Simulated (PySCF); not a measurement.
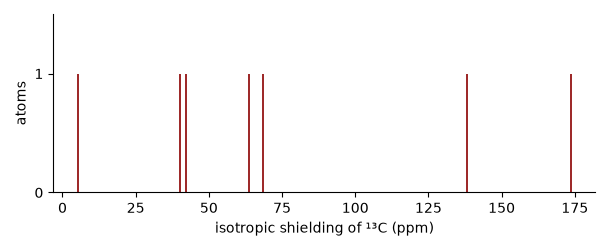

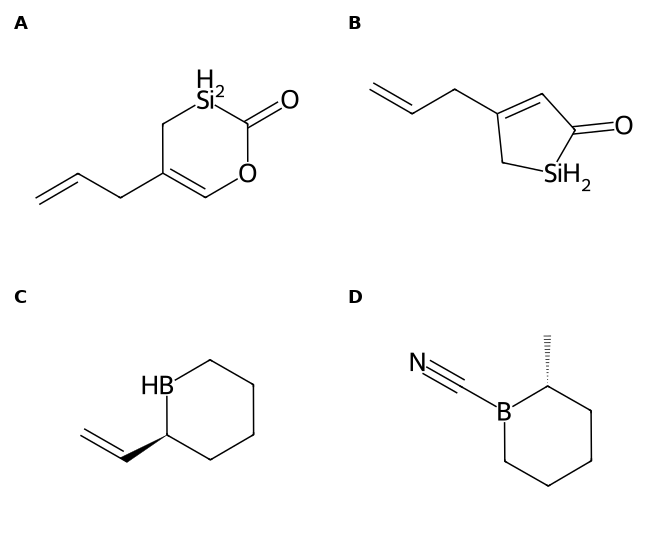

The sticks are computed shieldings of one of the molecules, for one fixed geometry (GFN2-xTB) with near-equal lines merged to their mean. Low shielding means a high chemical shift. Method: GIAO PBE0/pcSseg-1 NMR shielding, non-relativistic, gas phase (PySCF 2.14.0).

Which molecule gives this pattern?

A, `C=CCC1=COC(=O)[SiH2]C1`. Its 7 C atoms give lines at 5.2, 40.2, 42.1, 63.6, 68.6, 138.3, 173.6 ppm.

The geometry is semi-empirical. Around Si such bond lengths and angles can be off by a tenth of an ångström or more and by several degrees, and values that hang on the shape move with them.

Cost: 4 timed runs behind this (PBE0/pcSseg-1 NMR shielding; inputs of 19 to 21 atoms) needed 24 to 48 s of wall time each, on one thread of Intel Xeon 6975P-C. The hosts were shared with other jobs.
